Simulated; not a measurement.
# Gd: which structure wins at one pressure, part 4 of 4

Which of fcc, bcc, hcp, dhcp has the lowest enthalpy for Gd at one common pressure? The runs shown use PAW.

DFT PBE; a cell built from a prototype (fcc type), not taken from measurement. The steps go on from the part before.

## (11) The log goes on: dhcp relaxed under pressure, PAW files

The log, continued:

```text
SCF iter   1: F=—  HF=-37319.964402 eV  |F-HF|=—  |Δ(HF+E_count)|=         —  Δρ=7.06e-5 (↑2.67e-5 ↓7.06e-5)  dr2=1.76e-6  dr2_m=1.24e-6  M=27.213 μB ∫|m|=27.221 μB  β_m=0.65  ethr=2.18e-9  ⟨swp⟩=2.0  Hψ=31488  notcnv=0
preconditioner: auto → Kerker (q_TF=auto, 2.776 Å⁻¹)  [metal: Δε(μ)=0.006 eV  Ē_g=12.289 eV  σ=0.050 eV  W_gap=0.03  n_scr=26 (ndim 8)  ℏωp=36.9 eV  f_vac=0.000  D(μ)=4.04/eV (n_scr^D=50)]
spin=Collinear: Kerker preconditioning applied to the charge; magnetization (m = ρ↑ − ρ↓) channel mixes plain (no charge-response kernel on spin).
SCF iter   2: F=—  HF=-37319.964402 eV  |F-HF|=—  |Δ(HF+E_count)|=   9.39e-8  Δρ=2.66e-5 (↑2.66e-5 ↓2.24e-5)  dr2=2.74e-8  dr2_m=3.44e-7  M=27.213 μB ∫|m|=27.221 μB  β_m=0.48  ethr=2.18e-9  ⟨swp⟩=2.2  Hψ=11555  notcnv=0
SCF iter   3: F=—  HF=-37319.964402 eV  |F-HF|=—  |Δ(HF+E_count)|=   4.76e-8  Δρ=1.57e-5 (↑9.31e-6 ↓1.57e-5)  dr2=5.15e-8  dr2_m=8.78e-8  M=27.213 μB ∫|m|=27.221 μB  β_m=0.54  ethr=3.80e-11  ⟨swp⟩=2.8  Hψ=13844  notcnv=0
SCF iter   4: F=—  HF=-37319.964402 eV  |F-HF|=—  |Δ(HF+E_count)|=   1.24e-7  Δρ=5.49e-6 (↑4.26e-6 ↓5.49e-6)  dr2=4.09e-9  dr2_m=1.21e-8  M=27.212 μB ∫|m|=27.221 μB  β_m=0.77  ethr=3.80e-11  ⟨swp⟩=2.0  Hψ=12056  notcnv=0
SCF iter   5: F=—  HF=-37319.964402 eV  |F-HF|=—  |Δ(HF+E_count)|=   1.25e-7  Δρ=2.50e-6 (↑1.21e-6 ↓2.50e-6)  dr2=8.17e-10  dr2_m=1.79e-9  M=27.212 μB ∫|m|=27.220 μB  β_m=0.88  ethr=5.68e-12  ⟨swp⟩=2.5  Hψ=13490  notcnv=0
SCF iter   6: F=—  HF=-37319.964402 eV  |F-HF|=—  |Δ(HF+E_count)|=   2.99e-8  Δρ=9.86e-7 (↑6.66e-7 ↓9.86e-7)  dr2=6.83e-10  dr2_m=2.35e-10  M=27.212 μB ∫|m|=27.220 μB  β_m=0.82  ethr=1.13e-12  ⟨swp⟩=3.1  Hψ=14475  notcnv=0
SCF iter   7: F=-37319.964402 eV  HF=-37319.964402 eV  |F-HF|=1.93e-9  |Δ(HF+E_count)|=   5.15e-9  Δρ=1.72e-6 (↑4.87e-7 ↓1.72e-6)  dr2=1.81e-9  dr2_m=4.35e-10  M=27.212 μB ∫|m|=27.220 μB  ethr=1.00e-12  ⟨swp⟩=2.6  Hψ=26190  notcnv=0
SCF 4 converged in 7 iterations: F = -37319.964402 eV  dr2 = 1.81e-9
relax step   4: F+E_penalty+E_count = -37319.96440232 eV  Δ(F+E_penalty+E_count) = +5.972e-3 eV  max|allowed force component| = 7.401e-17 eV/Å  Δτ_max = 0.0000 Å  P = +69.998 GPa  Ω = 64.905 Å³  energy of the carried Pulay correction = -1.943e-4 eV  (7 SCF iters, dr2 threshold 7.36e-9 eV, accepted)
Initial wavefunctions: pseudopotential atomic-orbital guess (no wavefunctions were taken with the density)
iter 1 solved again at ethr=2.39e-9 eV; its pass at ethr=3.10e-3 eV (dr2=1.72e-6 eV) is discarded
SCF iter   1: F=—  HF=-37319.964605 eV  |F-HF|=—  |Δ(HF+E_count)|=         —  Δρ=7.60e-6 (↑4.26e-6 ↓7.60e-6)  dr2=2.47e-9  dr2_m=1.91e-8  M=27.212 μB ∫|m|=27.220 μB  β_m=0.65  ethr=2.39e-9  ⟨swp⟩=5.0  Hψ=57380  notcnv=0
spin=Collinear: Kerker preconditioning applied to the charge; magnetization (m = ρ↑ − ρ↓) channel mixes plain (no charge-response kernel on spin).
SCF iter   2: F=—  HF=-37319.964604 eV  |F-HF|=—  |Δ(HF+E_count)|=   5.18e-7  Δρ=2.98e-6 (↑1.66e-6 ↓2.98e-6)  dr2=6.59e-10  dr2_m=2.85e-9  M=27.212 μB ∫|m|=27.220 μB  β_m=0.65  ethr=3.43e-12  ⟨swp⟩=3.0  Hψ=15572  notcnv=0
SCF iter   3: F=—  HF=-37319.964604 eV  |F-HF|=—  |Δ(HF+E_count)|=   3.83e-9  Δρ=3.88e-7 (↑3.88e-7 ↓2.68e-7)  dr2=1.91e-10  dr2_m=2.37e-11  M=27.212 μB ∫|m|=27.220 μB  β_m=0.56  ethr=1.00e-12  ⟨swp⟩=2.0  Hψ=12143  notcnv=0
SCF iter   4: F=—  HF=-37319.964604 eV  |F-HF|=—  |Δ(HF+E_count)|=  1.24e-10  Δρ=1.16e-7 (↑5.63e-8 ↓1.16e-7)  dr2=1.10e-11  dr2_m=1.45e-12  M=27.212 μB ∫|m|=27.220 μB  β_m=0.66  ethr=1.00e-12  ⟨swp⟩=2.0  Hψ=9737  notcnv=0
SCF iter   5: F=-37319.964604 eV  HF=-37319.964604 eV  |F-HF|=0.00e0  |Δ(HF+E_count)|=  7.28e-12  Δρ=6.54e-8 (↑2.85e-8 ↓6.54e-8)  dr2=2.96e-12  dr2_m=4.96e-13  M=27.212 μB ∫|m|=27.220 μB  ethr=1.00e-12  ⟨swp⟩=5.5  Hψ=33254  notcnv=0
SCF 5 converged in 5 iterations: F = -37319.964604 eV  dr2 = 2.96e-12
relax step   5: F+E_penalty+E_count = -37319.96460408 eV  Δ(F+E_penalty+E_count) = -2.018e-4 eV  max|allowed force component| = 7.401e-17 eV/Å  Δτ_max = 0.0000 Å  P = +70.000 GPa  Ω = 64.905 Å³  stress off target by 4.51e-3 GPa  SCF on the basis re-selected at this cell (its energy is not comparable with the rows above)  (5 SCF iters)
basis re-selected at this cell: Δ(F+E_penalty+E_count) = -2.018e-4 eV, ΔP = +0.002 GPa vs the last step (what re-selecting the basis moved, of the pressure what is left beyond the Pulay correction that the steps carried, after the strain that the cell walked since its last selection, with what the two solves' SCF thresholds leave and, on support functions, any second-order correction that the steps lacked; it is no measure of the basis error at this ecutwfc). This SCF's stress stands 4.51e-3 GPa from its target on what of the cell is left free (relax.cell.stress_tol is 3.50e-2 GPa) and its largest allowed force component is 7.40e-17 eV/Å (relax.f_tol is 5.00e-3 eV/Å): within both
SCF converged after 5 iterations
Magnetization: 27.2121 μB (49.6060 up, 22.3940 down)
Absolute magnetization: 27.2204 μB (∫|ρ↑−ρ↓|, with the PAW one-centre terms)
Spin contamination: 0.2671 ħ² per cell (⟨S²⟩ above its minimum at these occupations)
Per-site moments (μB) at R_I (Å): [(6.714528018976755, 1.1681893501090677), (6.714528018976762, 1.1681893501090677), (6.72775770845865, 1.1681893501090677), (6.72775770845865, 1.1681893501090677)]
Free energy (F): -37319.964604 eV
Harris-Foulkes:  -37319.964604 eV  (|F-HF|=0.00e0)
Internal energy: -37319.931227 eV  (E = F + TS)
E sigma→0 (E₀):  -37319.947916 eV
Entropy (-TS):   -0.033377 eV (-8.344 meV/atom)
Fermi energy:    26.271982 eV
--- Per-component energies (eV) ---
  E_band       = 929.766916
  E_kinetic    = 1688.187636
  E_local      = -5085.285361  (includes V_loc(G=0)·N_el)
  E_nonlocal   = 1170.611867
  E_hartree    = 2315.039100
  E_xc         = -959.222785
  E_vxc        = -1048.458883  (∫ρ·V_xc dr)
  E_paw        = -25804.304626  (= ΣΔE_a)
  E_vpaw       = -425.366664  (= ΣTr[D̂ρ^β])
  E_aug_tail   = 0.000000  (compensation charges beyond the density's cutoff)
  E_ewald      = -10644.957059
  E_smearing   = -0.033377  (= −TS)
  E_closure    = 0.000000  (closes the sum)
  Σ components = -37319.964604   (vs F -37319.964604, Δ=0.00e0)
--- Forces (eV/Å), atoms counted from 1 ---
  atom   1  Gd    -0.00000000     0.00000000    -0.00000000
  atom   2  Gd    -0.00000000     0.00000000    -0.00000000
  atom   3  Gd    -0.00000000     0.00000000    -0.00000000
  atom   4  Gd     0.00000000    -0.00000000     0.00000000
  max |Σ_I F_I| component: 9.25e-18 eV/Å
--- Stress (GPa, compression-positive) ---
       70.001620       0.000000       0.000000
        0.000000      70.001620      -0.000000
        0.000000      -0.000000      69.995485
  P = ⅓ Tr σ = 69.9996 GPa (699.996 kbar)
--- Band table (eV; the first three rows and the last of 126) ---
  k-point 0 ↑: bands = ["-18.8375", "-18.3558", "-18.3536", "-17.8167", "1.4633", "3.7030", "3.7124", "5.7797", "5.7797", "6.0975", "6.0975", "6.0985", "6.0985", "6.4356", "6.4356", "6.5003", "22.0601", "22.0916", "22.1463", "22.1725", "22.2365", "22.3878", "22.4950", "22.5984", "22.5984", "22.6051", "22.6051", "22.6686", "22.7238", "22.7238", "22.7322", "22.7322", "22.8914", "22.8914", "22.9025", "22.9025", "22.9029", "22.9859", "23.1469", "23.1469", "23.1979", "23.1979", "23.2226", "23.2281", "23.2491", "23.2546", "23.9930", "24.0520", "27.4686", "27.4686", "27.6780", "27.6780", "28.1452", "28.6533", "28.6533", "28.6673", "28.6889", "29.0120", "29.0120", "31.5849"]
  k-point 1 ↑: bands = ["-18.8024", "-18.5453", "-18.1562", "-17.8600", "1.6233", "2.8072", "4.6824", "5.8033", "5.8033", "5.9740", "5.9740", "6.2247", "6.2247", "6.2534", "6.4092", "6.4092", "22.0938", "22.0997", "22.1777", "22.2223", "22.3836", "22.4153", "22.4945", "22.6090", "22.6090", "22.6153", "22.6153", "22.6666", "22.6928", "22.6928", "22.6995", "22.6995", "22.7761", "22.9364", "22.9364", "22.9518", "22.9518", "23.1221", "23.1221", "23.1648", "23.1648", "23.1876", "23.2233", "23.2271", "23.2501", "23.2539", "23.7933", "23.8265", "27.5799", "27.5799", "27.7899", "27.7899", "27.8689", "28.0218", "28.4770", "28.4770", "28.7980", "28.7980", "30.0587", "31.8927"]
  k-point 2 ↑: bands = ["-18.7010", "-18.7010", "-17.9809", "-17.9809", "2.0871", "2.0871", "5.5899", "5.5899", "5.8711", "5.8711", "5.8711", "5.8711", "6.3345", "6.3345", "6.3345", "6.3345", "22.0987", "22.0987", "22.1973", "22.1973", "22.4666", "22.4666", "22.6335", "22.6335", "22.6335", "22.6335", "22.6591", "22.6591", "22.6591", "22.6591", "22.6770", "22.6770", "23.0005", "23.0005", "23.0005", "23.0005", "23.0994", "23.0994", "23.0994", "23.0994", "23.1044", "23.1044", "23.2251", "23.2251", "23.2521", "23.2521", "23.4886", "23.4886", "27.7941", "27.7941", "27.8302", "27.8302", "27.8302", "27.8302", "28.4168", "28.4168", "28.4168", "28.4168", "31.5283", "31.5283"]
  k-point 62 ↓: bands = ["-14.6799", "-14.6799", "-14.5907", "-14.5907", "4.2835", "4.2835", "4.5568", "4.5568", "5.3096", "5.3096", "5.6834", "5.6834", "7.1854", "7.1854", "7.5478", "7.5478", "23.4582", "23.4582", "25.7694", "25.7694", "26.2850", "26.2850", "26.9056", "26.9056", "27.1367", "27.1367", "27.2092", "27.2092", "27.4602", "27.4602", "27.5915", "27.5915", "27.6355", "27.6355", "27.7515", "27.7515", "27.9007", "27.9007", "27.9785", "27.9785", "28.1509", "28.1509", "28.1640", "28.1640", "28.2314", "28.2314", "28.4418", "28.4418", "28.6565", "28.6565", "28.7070", "28.7070", "30.4275", "30.4275", "30.5909", "30.5909", "32.1889", "32.1889", "33.4867", "33.4867"]
--- Relaxed structure (4 steps of the walk, 3 accepted, 1 SCFs on fresh bases) ---
  F+E_penalty+E_count = -37319.96460408 eV   max|allowed force component| = 7.401e-17 eV/Å   (the final SCF, on the basis selected at the relaxed cell)
  cell:  # Å, volume = 64.9052 Å³
    - [2.8515266176116683, 1.4550051985645433e-33, 7.275025992822716e-34]
    - [-1.4257633088058341, 2.4694944904192195, 1.0052624859944765e-19]
    - [2.3643834476839194e-33, 3.7725256848448363e-19, 9.217094047619478]
  atoms:
    - { symbol: Gd, position: [-2.0946230806181522e-34, 3.465861258305135e-35, -4.0744668266926797e-38] }
    - { symbol: Gd, position: [-2.2268564981977415e-34, 2.407412430484045e-35, 0.4999999999999999] }
    - { symbol: Gd, position: [0.3333333333333333, 0.6666666666666667, 0.24999999999999994] }
    - { symbol: Gd, position: [0.6666666666666666, 0.3333333333333333, 0.7499999999999999] }
```

Wall time 2.1 min (2 threads of Arm Neoverse V1, shared host); peak memory 0.63 GiB.

Relaxation path:

| step | energy from step 1 (eV/cell) | largest force component (eV/Å) | pressure (GPa) | volume (Å³) |
| --- | --- | --- | --- | --- |
| 1 | 0.0000 | 0.0000 | 71.33 | 64.52 |
| 2x | -0.5474 | 0.0000 | 67.12 | 65.79 |
| 3 | -0.1789 | 0.0000 | 69.95 | 64.92 |
| 4 | -0.1729 | 0.0000 | 70.00 | 64.91 |
| 5 | -0.1731 | 0.0000 | 70.00 | 64.91 |

Step 1 is the start. Step 5 repeats the geometry before on a plane-wave basis chosen anew for that cell, so the energy can jump there without any move; the table keeps such jumps. 1 step was tried and not accepted (2; marked x where the table lists them).

| input's cell | before | after | change |
| --- | --- | --- | --- |
| a (Å) | 2.841 | 2.852 | +0.4 % |
| b (Å) | 2.841 | 2.852 | +0.4 % |
| c (Å) | 9.232 | 9.217 | -0.2 % |
| volume (Å³/atom) | 16.13 | 16.23 | +0.6 % |

Read from it: pressure 70.00 GPa; no gap; spin moments Gd1 6.71, Gd3 6.73 μB.

## (12) The series in one table

Enthalpy per atom, H = F + pV at p = 70 GPa, from each method's lowest phase:

| method | start | space group, start → end | volume (Å³/atom) | pressure (GPa) | enthalpy (meV/atom) | largest moment (μB) |
| --- | --- | --- | --- | --- | --- | --- |
| PAW | fcc | Fm-3m → Fm-3m | 16.143 | 70.0 | 0.0 | 6.68 |
| PAW | bcc | Im-3m → Im-3m | 16.450 | 70.0 | 214.6 | 6.94 |
| PAW | hcp | P6_3/mmc → P6_3/mmc | 16.192 | 70.0 | 74.8 | 6.76 |
| PAW | dhcp | P6_3/mmc → P6_3/mmc | 16.226 | 70.0 | 16.3 | 6.73 |

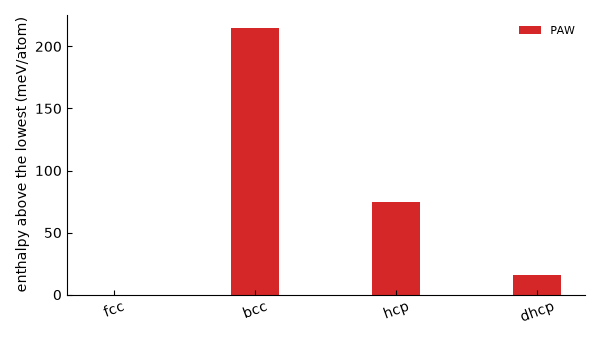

Enthalpy of each start above the lowest.

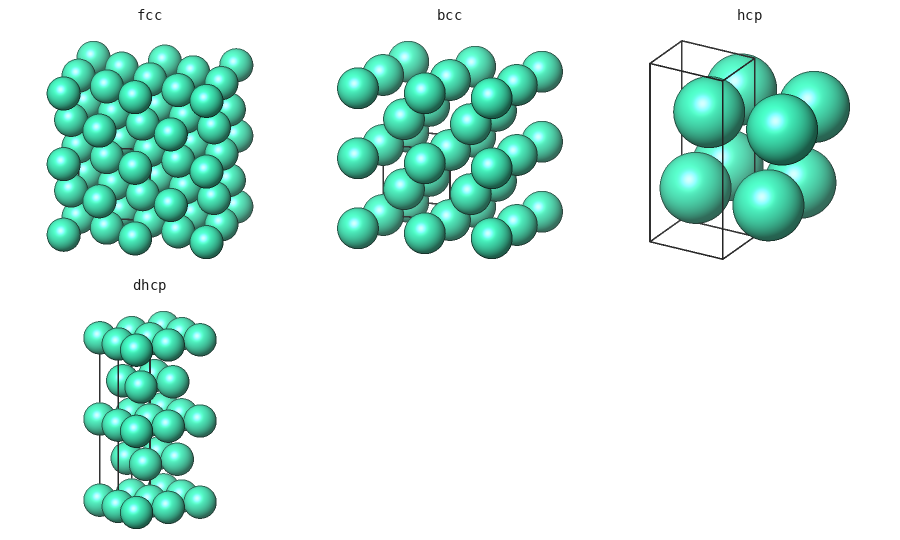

The relaxed phases, each at its own scale.

## (13) What came out

What follows sums up all 4 parts.

```
    quantity                          value
    pressure                         70 GPa
lowest (PAW)  fcc, 16.3 meV/atom under dhcp
```

By PAW the order is fcc < dhcp < hcp < bcc. Only these structures were tried, with electrons smeared by 0.05 eV and without vibrations, so the true ground state may be another. The k meshes differ between phases and weren't tested, which can move differences by some meV. The magnetic state is the one reached from the start moments in this cell; it needn't be the ground state. Spin-orbit coupling is left out, though the cell holds Gd; in elements this heavy it can shift bands and gaps by tenths of an eV.
